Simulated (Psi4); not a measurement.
Run report: PH3, polarizability calculation

- system: PH3, SMILES P
- method: PBE/6-311+G**, RKS (Psi4 1.11)

The geometry comes from this level: PBE0-D4/def2-TZVP.

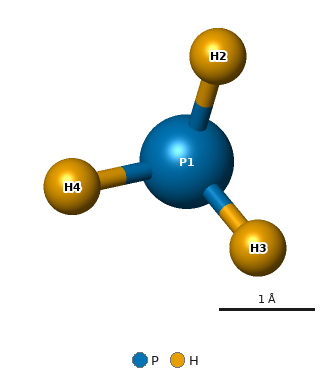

Fig. 1: The structure (ball-and-stick view, seen on its broad side; atoms are numbered from 1 in the order of the input). Bond lengths as drawn: H–P 1.42 Å.

The input (job.py):
```python
import psi4

psi4.set_memory('1600 MB')
psi4.set_num_threads(1)
psi4.core.set_output_file('output.dat', False)

m = psi4.geometry("""
0 1
P      0.346000    -0.326500    -0.332800
H      0.630900    -0.034000     1.027000
H     -1.005500    -0.663000    -0.057200
H      0.028700     1.023500    -0.636900
symmetry c1
""")

psi4.set_options({
    'reference': 'rks',
    'puream': True,
    'scf_type': 'pk',
    'dft_radial_points': 50,
    'dft_spherical_points': 194,
})

result, w = psi4.properties("pbe/6-311+G**", properties=['dipole_polarizabilities'], return_wfn=True)
print('E =', round(result, 9))
```

Hardware: 1 thread of Intel Xeon (Sapphire Rapids), 16 GiB of memory available, shared host.

Command:
```bash
python job.py
```

Log:
```
=> Loading Basis Set <=

    Name: 6-311+G**
    Role: ORBITAL
    Keyword: BASIS

         ---------------------------------------------------------
                                   SCF
                              RKS Reference
                        1 Threads,   1525 MiB Core
         ---------------------------------------------------------

  ==> Geometry <==

    Molecular point group: c1
    Full point group: C1

    Geometry (in Angstrom), charge = 0, multiplicity = 1:

       Center              X                  Y                   Z               Mass
    ------------   -----------------  -----------------  -----------------  -----------------
         P            0.041024776755    -0.038715484097    -0.039465485435    30.973761998420
         H            0.325924776755     0.253784515903     1.320334514565     1.007825032230
         H           -1.310475223245    -0.375215484097     0.236134514565     1.007825032230
         H           -0.276275223245     1.311284515903    -0.343565485435     1.007825032230

  Running in c1 symmetry.

  Rotational constants: A =      4.44589  B =      4.44523  C =      3.93621 [cm^-1]
  Rotational constants: A = 133284.46638  B = 133264.53538  C = 118004.66813 [MHz]
  Nuclear repulsion =   17.542621841641523

  Charge       = 0
  Multiplicity = 1
  Electrons    = 18
  Nalpha       = 9
  Nbeta        = 9

  ==> Algorithm <==

  SCF Algorithm Type is PK.
  DIIS enabled.
  MOM disabled.
  Fractional occupation disabled.
  Guess Type is SAD.
  Energy threshold   = 1.00e-06
  Density threshold  = 1.00e-06
  Integral threshold = 1.00e-12

  ==> Primary Basis <==

  Basis Set: 6-311+G**
    Blend: 6-311+G**
    Number of shells: 26
    Number of basis functions: 48
    Number of Cartesian functions: 49
    Spherical Harmonics?: true
    Max angular momentum: 2

  ==> DFT Potential <==

   => LibXC <=

    Version 7.1.2

   => Composite Functional: PBE <=

    PBE GGA Exchange-Correlation Functional

    Deriv               =              1
    GGA                 =           TRUE
    Meta                =          FALSE

    Exchange Hybrid     =          FALSE
    MP2 Hybrid          =          FALSE

   => Exchange Functionals <=

    1.0000     XC_GGA_X_PBE

   => Correlation Functionals <=

    1.0000     XC_GGA_C_PBE

   => LibXC Density Thresholds  <==

    XC_GGA_C_PBE:  1.00E-12
    XC_GGA_X_PBE:  1.00E-15

   => Molecular Quadrature <=

    Radial Scheme          =       TREUTLER
    Pruning Scheme         =           NONE
    Nuclear Scheme         =       TREUTLER

    Blocking Scheme        =         OCTREE
    BS radius alpha        =              1
    Pruning alpha          =              1
    Radial Points          =             50
    Spherical Points       =            194
    Total Points           =          38506
    Total Blocks           =            349
    Max Points             =            251
    Max Functions          =             48
    Weights Tolerance      =       1.00E-15

  ==> Integral Setup <==

  Using in-core PK algorithm.
   Calculation information:
      Number of atoms:                   4
      Number of AO shells:              26
      Number of primitives:             43
      Number of atomic orbitals:        49
      Number of basis functions:        48

      Integral cutoff                 1.00e-12
      Number of threads:                 1

  Performing in-core PK
  Using 1384152 doubles for integral storage.
  We computed 61776 shell quartets total.
  Whereas there are 61776 unique shell quartets.

  ==> DiskJK: Disk-Based J/K Matrices <==

    J tasked:                  Yes
    K tasked:                   No
    wK tasked:                  No
    Memory [MiB]:             1095
    Schwarz Cutoff:          1E-12

  Cached 100.0% of DFT collocation blocks in 0.048 [GiB].

  Minimum eigenvalue in the overlap matrix is 9.5991670070E-03.
  Reciprocal condition number of the overlap matrix is 1.7561291880E-03.
    Using symmetric orthogonalization.

  ==> Pre-Iterations <==

  SCF Guess: Superposition of Atomic Densities via on-the-fly atomic UHF (no occupation information).

   -------------------------
    Irrep   Nso     Nmo
   -------------------------
     A         48      48
   -------------------------
    Total      48      48
   -------------------------

  ==> Iterations <==

                        Total Energy        Delta E     RMS |[F,P]|

   @RKS iter SAD:  -342.72601033334973   -3.42726e+02   0.00000e+00
   @RKS iter   1:  -342.89730702919962   -1.71297e-01   1.01155e-02 ADIIS/DIIS
   @RKS iter   2:  -342.89065977028832    6.64726e-03   9.49258e-03 ADIIS/DIIS
   @RKS iter   3:  -342.97761621874571   -8.69564e-02   1.07058e-03 ADIIS/DIIS
   @RKS iter   4:  -342.97958880781346   -1.97259e-03   1.81420e-04 ADIIS/DIIS
   @RKS iter   5:  -342.97964196596098   -5.31581e-05   3.50590e-05 DIIS
   @RKS iter   6:  -342.97964383666067   -1.87070e-06   1.82874e-06 DIIS
   @RKS iter   7:  -342.97964384241544   -5.75477e-09   1.22242e-07 DIIS
  Energy and wave function converged.

  ==> Post-Iterations <==

   Electrons on quadrature grid:
      Ntotal   =   18.0000324805 ; deviation = 3.248e-05

    Orbital Energies [Eh]
    ---------------------

    Doubly Occupied:

       1A    -76.286119     2A     -6.301803     3A     -4.518242
       4A     -4.518241     5A     -4.513441     6A     -0.591008
       7A     -0.348519     8A     -0.348482     9A     -0.245243

    Virtual:

      10A     -0.017685    11A     -0.003347    12A     -0.003318
      13A      0.034107    14A      0.034111    15A      0.040771
      16A      0.137711    17A      0.254478    18A      0.254490
      19A      0.271519    20A      0.312037    21A      0.312058
      22A      0.424275    23A      0.532142    24A      0.532157
      25A      0.556341    26A      0.611419    27A      0.844378
      28A      0.844413    29A      1.247934    30A      1.282817
      31A      1.282865    32A      1.389407    33A      1.406655
      34A      1.406660    35A      1.605382    36A      1.605395
      37A      1.681359    38A      1.926388    39A      2.070681
      40A      2.070803    41A      2.472949    42A      2.472986
      43A      2.593861    44A      6.900758    45A     13.679945
      46A     13.682732    47A     13.682755    48A    162.447470

    Final Occupation by Irrep:
              A
    DOCC [     9 ]
    NA   [     9 ]
    NB   [     9 ]

  @RKS Final Energy:  -342.97964384241544

   => Energetics <=

    Nuclear Repulsion Energy =             17.5426218416415232
    One-Electron Energy =                -508.5966544222168295
    Two-Electron Energy =                 172.2236109795848620
    DFT Exchange-Correlation Energy =     -24.1492222414249582
    Empirical Dispersion Energy =           0.0000000000000000
    VV10 Nonlocal Energy =                  0.0000000000000000
    Total Energy =                       -342.9796438424154417

Computation Completed

Properties will be evaluated at   0.000000,   0.000000,   0.000000 [a0]

Properties computed using the PBE density matrix

 Multipole Moments:

 ------------------------------------------------------------------------------------
     Multipole            Electronic (a.u.)      Nuclear  (a.u.)        Total (a.u.)
 ------------------------------------------------------------------------------------

 L = 1.  Multiply by 2.5417464519 to convert [e a0] to [Debye]
 Dipole X            :          0.9994840           -1.2197313           -0.2202473
 Dipole Y            :         -0.9431535            1.1510724            0.2079189
 Dipole Z            :         -0.9615281            1.1733711            0.2118430
 Magnitude           :                                                    0.3696168

 ------------------------------------------------------------------------------------

         ---------------------------------------------------------
                       CPSCF Linear Response Solver
         ---------------------------------------------------------

   ==> Requested Responses <==

    Dipole polarizabilities

   ==> Coupled-Perturbed RKS Solver <==

    Maxiter             =         100
    Convergence         =   1.000E-06
    Number of equations =           3
   -----------------------------------------------------
     Iter   Residual RMS      Max RMS  Remain  Time [s]
   -----------------------------------------------------
    Guess      2.909e+00    2.912e+00       3         0
        1      8.044e-01    8.085e-01       3         0
        2      2.122e-01    2.168e-01       3         0
        3      4.242e-02    4.271e-02       3         0
        4      1.175e-02    1.196e-02       3         0
        5      2.024e-03    2.084e-03       3         0
        6      2.126e-04    2.173e-04       3         1
        7      2.539e-05    2.571e-05       3         1
        8      2.970e-06    2.995e-06       3         1
        9      2.814e-07    2.866e-07       0         1
   -----------------------------------------------------

    Solver has converged.

   ==> Response Properties <==

    => Dipole polarizabilities <=

              X          Y          Z
    ----- ---------- ---------- ----------
      X     24.89519    0.12755    0.12775
      Y      0.12755   24.91033   -0.12216
      Z      0.12775   -0.12216   24.90725

	total time  =          3 seconds =       0.05 minutes
```

Standard output:
```
E = -342.979643842
```

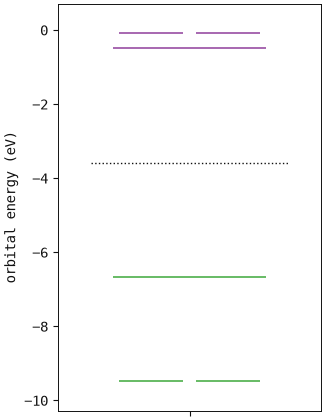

Fig. 2: Orbital energies near the frontier; the dotted line parts filled from empty levels, and levels within 0.02 eV of each other stand side by side. Highest filled −6.67 eV, lowest empty −0.48 eV, 6.19 eV apart.

Results in brief:

- outcome: converged
- total energy: −342.979644 hartree
- basis functions: 48
- HOMO: −6.67 eV
- LUMO: −0.48 eV
- dipole moment: 0.94 D
- wall time: 3.6 s
- peak memory: 0.25 GiB
